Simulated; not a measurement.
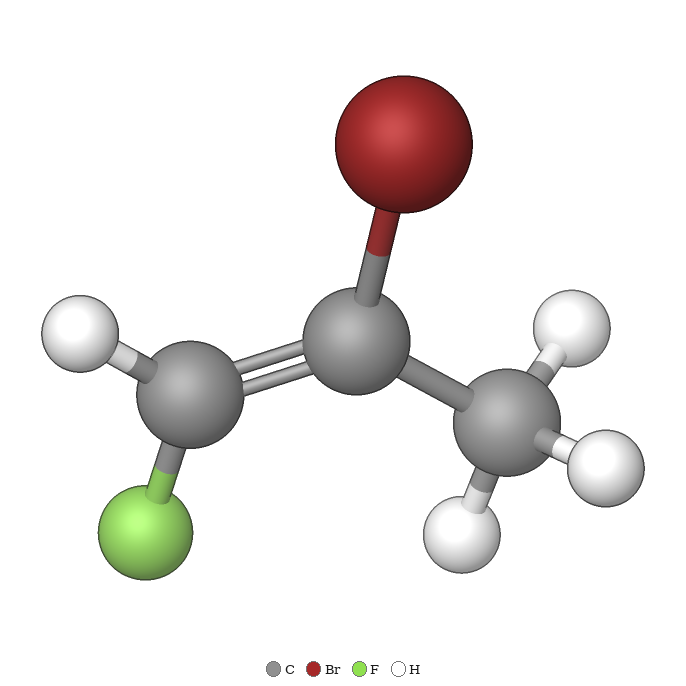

Ball-and-stick drawing of a structure. Multiple sticks mark multiple bonds (one Kekulé form).

Computed geometry: PBE-D4/def2-SVP optimisation. No frequency run is at hand to confirm it as a minimum.

> Give the formula.

C₃H₄BrF, 9 atoms: 3 carbon, 4 hydrogen, 1 bromine and 1 fluorine.

> Does it have rings?

It has no ring.

> Give the symmetry (Schoenflies symbol).

Cs.

Cost: a run of the calculation behind this (9 atoms in its input) needed 9 s of wall time on 4 threads of Arm Neoverse V1. The host was shared with other jobs. The program was a development build.
